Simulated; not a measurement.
# Zr2TaGe2: a trial structure relaxed

Aim: relax a trial structure of Zr2TaGe2 and see where it ends.

Method: DFT PBE, scalar-relativistic, plane waves, PAW.

## 1. Starting point

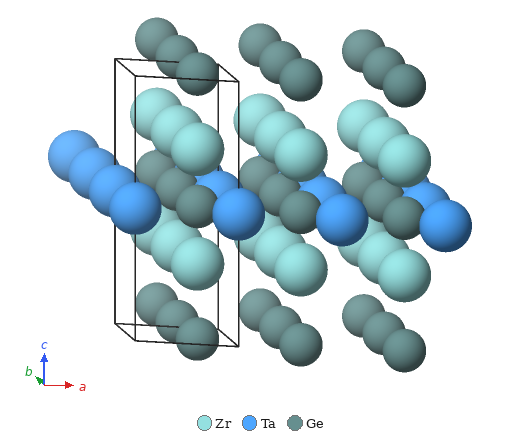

Start, viewed slightly off an axis; zirconium light teal, tantalum blue, germanium teal. 3×3×1 cells are drawn. Atoms on the faces are drawn again on the opposite ones.

Structure file:

```cif
data_structure
_symmetry_space_group_name_H-M 'P-6m2'
_symmetry_Int_Tables_number 187
_cell_length_a 3.5756
_cell_length_b 3.5756
_cell_length_c 8.7529
_cell_angle_alpha 90.000
_cell_angle_beta 90.000
_cell_angle_gamma 120.000
_cell_volume 96.91
loop_
_atom_site_label
_atom_site_type_symbol
_atom_site_symmetry_multiplicity
_atom_site_Wyckoff_symbol
_atom_site_fract_x
_atom_site_fract_y
_atom_site_fract_z
_atom_site_occupancy
Zr1 Zr 2 i 0.66667 0.33333 0.28372 1
Ta1 Ta 1 b 0.00000 0.00000 0.50000 1
Ge1 Ge 1 f 0.66667 0.33333 0.50000 1
Ge2 Ge 1 e 0.66667 0.33333 0.00000 1
```

A structure generator made this guess: random cell by space group and Wyckoff sites (P-6m2, No. 187). The dimensions are guesses.

## 2. A first look at the guess

input.yaml

```yaml
crystal:
  lattice:
    - [3.57557274, 0.0, 0.0]
    - [-1.78778637, 3.09653683, 0.0]
    - [0.0, 0.0, 8.75292086]
  atoms:
    - { symbol: Zr, position: [0.66666667, 0.33333333, 0.28371633] }
    - { symbol: Zr, position: [0.66666667, 0.33333333, 0.71628367] }
    - { symbol: Ta, position: [0.0, 0.0, 0.5] }
    - { symbol: Ge, position: [0.66666667, 0.33333333, 0.5] }
    - { symbol: Ge, position: [0.66666667, 0.33333333, 0.0] }
basis:
  ecutwfc: 420
kpoints:
  mp_grid: { grid: [6, 6, 2] }
hamiltonian:
  xc: pbe
scf:
  occupations: { method: gaussian, width: 0.1 }
  lower_state_search: "off"
output:
  forces: true
  stress: true
  eigenvalues: true
```

Launch:

```console
dft run input.yaml --threads 1 --pin off --max-ram 2560MiB --backend cpu --events-out ev --progress --plain --runs-dir out
```

What it wrote (excerpt; [...] marks lines left out):

```text
Warning: RAYON_NUM_THREADS=1 ignored (pool sized by the plan → 1); use --threads N
[...]
Pseudopotentials: kind: paw
Pseudopotential: Zr, paw, valence charge 12, recommended cutoff 420 eV (normal), Zr.paw
Pseudopotential: Ta, paw, valence charge 13, recommended cutoff 420 eV (normal), Ta.paw
Pseudopotential: Ge, paw, valence charge 14, recommended cutoff 420 eV (normal), Ge.paw
Functional definition: PBE
[...]
Crystal: 5 atoms, lattice volume = 96.911 Å³
Basis set: ecut = 420 eV, 1835 PW (Γ), exchange–correlation on 48×48×120 points (8 copies of the dense FFT grid, shifted against one another)
Bands: 39, of which v1, the nominal top of the filled ones, is band 33 counted from 1 (32 counted from 0)
[...]
SCF converged after 10 iterations
Free energy (F): -26868.862522 eV
[...]
E sigma→0 (E₀):  -26868.851073 eV
Entropy (-TS):   -0.022898 eV (-4.580 meV/atom)
Fermi energy:    14.118672 eV
[...]
--- Forces (eV/Å), atoms counted from 1 ---
  atom   1  Zr     0.00000000    -0.00000000   -21.13063143
  atom   2  Zr     0.00000000     0.00000000    21.13063143
  atom   3  Ta     0.00000000     0.00000000     0.00000000
  atom   4  Ge     0.00000000    -0.00000000    -0.00000000
  atom   5  Ge    -0.00000000     0.00000000     0.00000000
[...]
--- Stress (GPa, compression-positive) ---
       60.503621      -0.000000      -0.000000
        0.000000      60.503621       0.000000
       -0.000000       0.000000     163.764626
  P = ⅓ Tr σ = 94.9240 GPa (949.240 kbar)
--- Band table (eV; the first three rows and the last of 14) ---
[...]
```

Run time: 7 s. Hardware: 1 thread of AMD EPYC (Zen 3), shared host; peak memory 0.38 GiB.

The probe gives pressure 94.9 GPa, largest force 21.13 eV/Å, gap on this mesh none (metal). A cheap, loose relaxation comes first.

(Continued in part 2 of 4.)
